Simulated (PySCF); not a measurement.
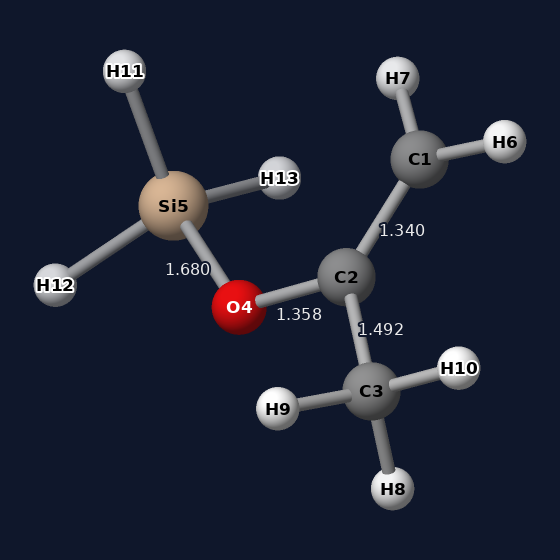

The numbers beside the sticks are distances in Å. Sticks don't show bond order. The geometry was computed by an optimisation with PBE0-D3(BJ)/def2-SVP. No frequency run is at hand to confirm it as a minimum.

Q: Assign a bond order to each marked bond.

A: C1–C2 double; C2–C3 single; C2–O4 single; O4–Si5 single.

Q: Give the structure as SMILES.

A: C=C(C)O[SiH3]

The PBE0-D3(BJ)/def2-SVP geometry optimisation behind this (13 atoms in its input) needed 42 s of wall time on one thread of Arm Neoverse V1, with a peak memory of 0.47 GiB. The host was shared with other jobs.
